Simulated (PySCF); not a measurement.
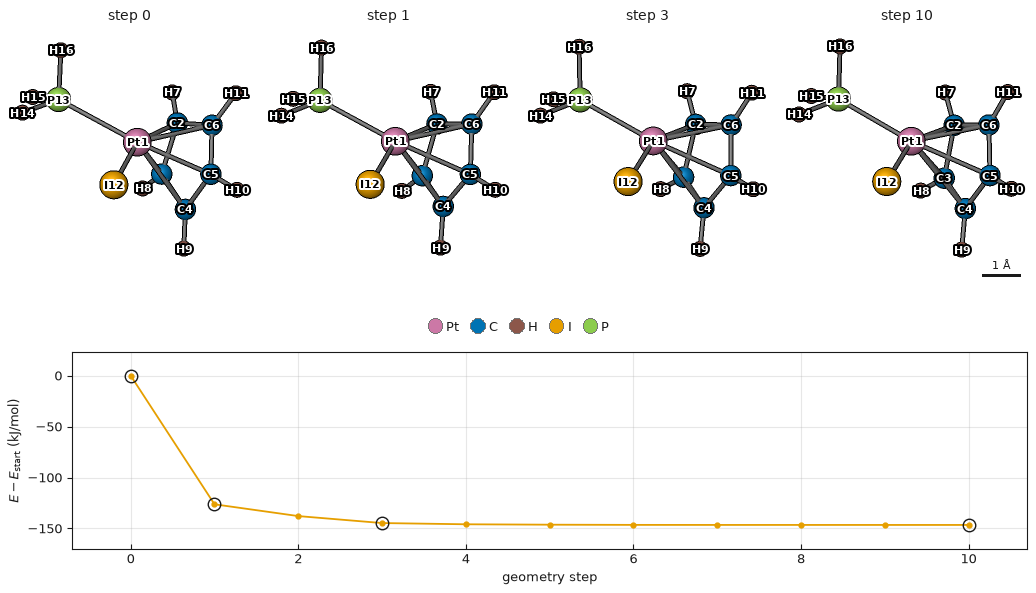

Frames of a relaxation of C₅H₈IPPt, marked on the history of the run. A ball-and-stick model, seen from a free direction.

The start comes from GFN2-xTB. Its atoms were then displaced at random by about 0.03 Å.

Theory: PySCF 2.14.0, density-fitted response routines, PBE0-D3(BJ)/def2-SVP geometry optimisation, gas phase. 

Q: What happens along the run?

A: The largest move after the best rigid fit is that of C3, 0.19 Å. Largest moves by element: C 0.19 Å, H 0.17 Å, I 0.15 Å, P 0.11 Å, Pt 0.10 Å. Among the contacts that change: C3–C4 1.535 → 1.375 Å, Pt1–P13 2.362 → 2.216 Å, Pt1–C5 2.134 → 2.279 Å, Pt1–C4 2.480 → 2.609 Å. Among the angles between lasting bonds that change: Pt1–C4–H9 136.6° → 125.9°, Pt1–C5–H10 129.2° → 119.4°, Pt1–C3–H8 135.7° → 125.9°. Over 10 geometry steps the energy falls by 146.5 kJ/mol. From step 0 to 1: I12 moves most (0.12 Å), energy −126.3 kJ/mol. From step 1 to 3: H9 moves most (0.10 Å), energy −18.4 kJ/mol. From step 3 to 10: H15 moves most (0.09 Å), energy −1.86 kJ/mol.

The PBE0-D3(BJ)/def2-SVP geometry optimisation behind this (16 atoms in its input) took 14 min on one thread of Intel Xeon at 2.5 GHz, with a peak memory of 0.88 GiB. The host was shared with other jobs, which can slow a run.
